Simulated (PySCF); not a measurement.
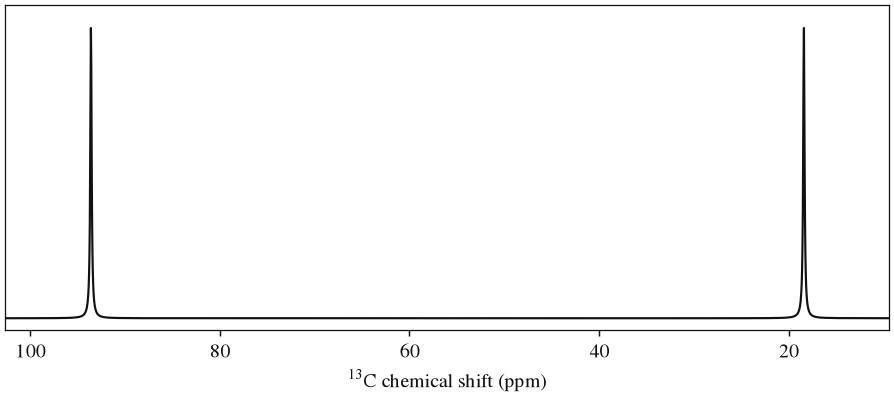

GIAO shifts, PBE0/pcSseg-1 (IEF-PCM cyclohexane), PySCF, at a PBE0-D3(BJ)/def2-SVP geometry (no frequency check), against TMS for ¹³C computed at the same level. fully decoupled, line heights follow the number of nuclei, widths are arbitrary (no quadrupolar broadening); values of one conformer, averaged over methyl-type rotors and exact or near symmetry; other conformers aren't averaged in.

Which molecule was computed?
A. C₄H₈F₂, SMILES C[C@@H](F)[C@@H](C)F
B. C₄H₅ClO₂, SMILES COC(=O)/C=C\Cl
C. C₇H₁₃Cl, SMILES C[C@@H]1CCCC[C@@H]1Cl
D. C₅H₆N₂ (1-vinylimidazole), SMILES C=Cn1ccnc1

Answer. A. Its ¹³C signals: 93.6 (2 C), 18.4 (2 C) ppm.

Time and hardware: 4 timed runs behind this (PBE0/pcSseg-1 NMR shielding; inputs of 12 to 21 atoms) took 12 to 39 s of wall time each, on one thread (processor not recorded).
